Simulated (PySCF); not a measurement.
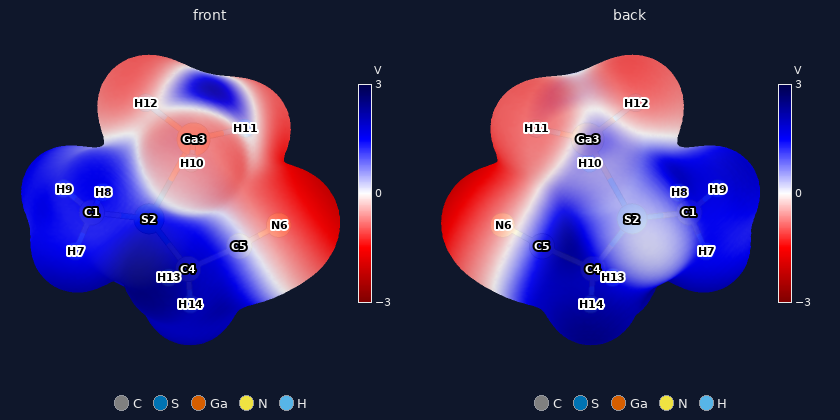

Figure. C$_{3}$H$_{8}$GaNS. The electrostatic potential painted on the density surface at 0.004 e/bohr³, seen from the front and from behind; red is negative and blue positive.

Geometry: GFN2-xTB.

Computed with PySCF 2.14.0, CAM-B3LYP/def2-SVPD, SCF density, gas phase.

```xyz
14

C    -1.2726   -1.3597   -0.0505
S    -0.1412   -0.6586   -1.2825
Ga   -0.7241    1.7237   -0.5671
C     1.4686   -0.7272   -0.3739
C     1.9989    0.6070   -0.3828
N     2.3415    1.6973   -0.4364
H    -0.8809   -2.3118    0.2954
H    -1.4190   -0.6570    0.7735
H    -2.2150   -1.5166   -0.5700
H    -0.3159    1.5027    0.9195
H    -0.0026    2.6880   -1.5055
H    -2.2492    1.4940   -0.8020
H     1.2833   -1.0609    0.6476
H     2.1274   -1.4214   -0.8981
```

> Which sites attract a positive test charge, and which a negative one?

A positive charge is drawn to the negative regions and a negative charge to the positive ones. The most negative region (about −2.0 V, or −46 kcal/mol for a unit charge) lies over N6, the most positive (about +2.6 V, or +60 kcal/mol for a unit charge) over H13. N6 is a likely acceptor of a hydrogen bond.

Cost: the TDDFT CAM-B3LYP/def2-SVPD run behind this (14 atoms in its input) took 53 s on one thread of Arm Neoverse V1, with a peak memory of 0.96 GiB. The host was shared with other jobs.
